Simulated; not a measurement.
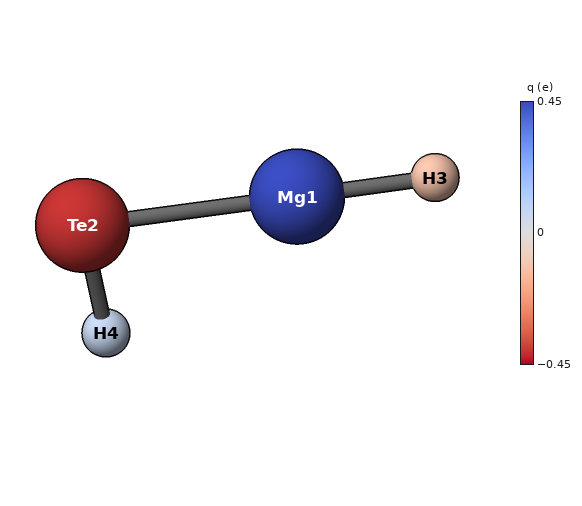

Atoms are coloured by their Mulliken charges. The computed structure is the end point of a PBE0-D4/def2-TZVP optimisation. No frequency run is at hand to confirm it as a minimum. Properties computed with RKS PBE0-D4/def2-TZVP, core potentials on Te.

Which atom carries the highest charge (most positive or least negative)?

Answer. Mg1 (0.45 e).

And the lowest?

Answer. Te2 (−0.40 e).

List the Mulliken charges.

```csv
atom,value (e)
Mg1,0.45
Te2,−0.40
H3,−0.12
H4,0.07
```

Mulliken values depend strongly on the basis set and can even reverse the polarity of a bond.

Time and hardware: the PBE0-D4/def2-TZVP relaxation behind this (4 atoms in its input) took 9 s on 2 threads of Arm Neoverse V1. The host was shared, so the time is rough. The program was a development build.
